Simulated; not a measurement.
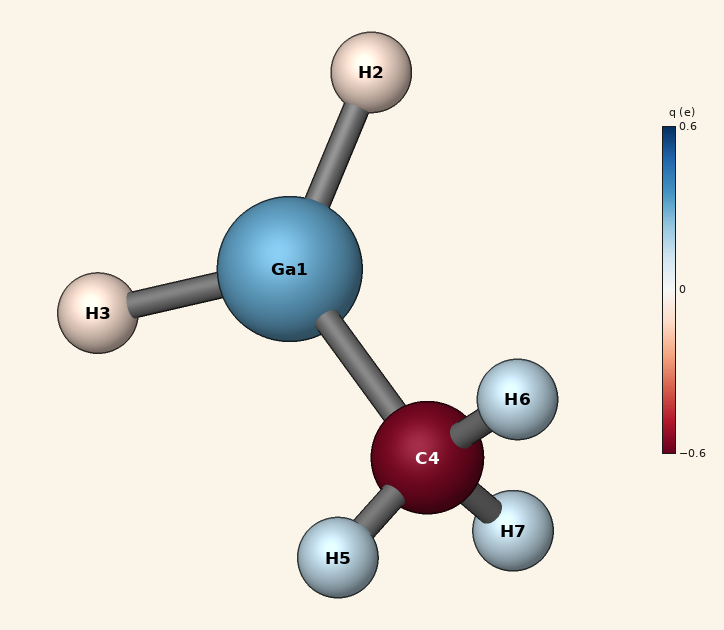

Atoms are coloured by their Mulliken charges. The geometry was computed by an optimisation with PBE0-D4/def2-TZVP. Method: RKS PBE0-D4/def2-TZVP.

Give the Mulliken charges atom by atom.

```tsv
atom	value (e)
Ga1	0.31
H2	−0.09
H3	−0.09
C4	−0.56
H5	0.15
H6	0.15
H7	0.14
```

Mulliken values depend strongly on the basis set and can even reverse the polarity of a bond.

Run time: the PBE0-D4/def2-TZVP relaxation behind this (7 atoms in its input) took 4.1 s of wall time on 4 threads of Arm Neoverse V2. The host was shared with other jobs. The program was a development build.
